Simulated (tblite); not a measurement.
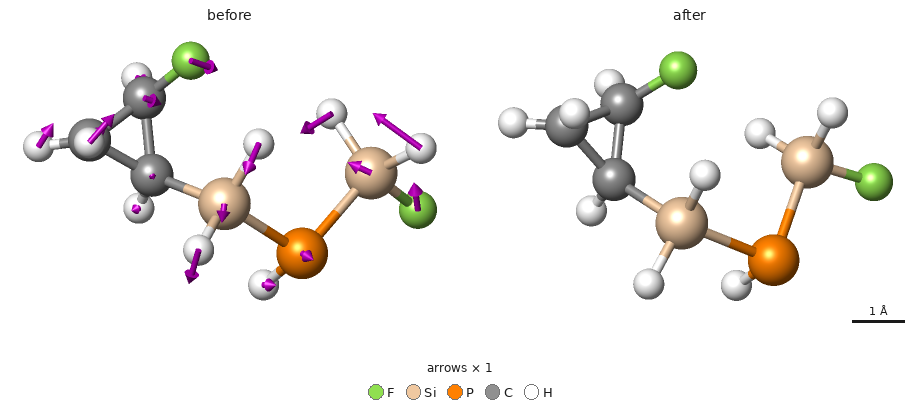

The structure of C3H9F2PSi2 before (left) and after (right) a relaxation, at one scale. The purple arrows give the displacements, at their true length.

Style: ball-and-stick. Shown at a tilt.

Level of theory: GFN2-xTB geometry optimisation, gas phase (tblite 0.8.0). 

Summarise the run.

The atom that moves furthest after the best rigid fit is an H atom (1.16 Å). By element the largest moves are H 1.16 Å, F 0.74 Å, Si 0.51 Å, C 0.43 Å, P 0.33 Å. Near-neighbour distances that change, for instance: F–Si 1.690 → 1.611 Å, H–P 1.458 → 1.384 Å, C–Si 1.849 → 1.895 Å, H–Si 1.490 → 1.452 Å. Among the angles between lasting bonds that change: Si–P–H 108.8° → 96.0°, Si–P–H 106.3° → 95.9°, Si–P–Si 109.2° → 101.0°. Groups turn about C–Si by about 30°, P–Si by about 20°, P–Si by about 20°. Over 128 geometry steps the energy falls by 0.706 eV. The run took 1.2 s on 1 thread of Arm Neoverse V1 (shared host).
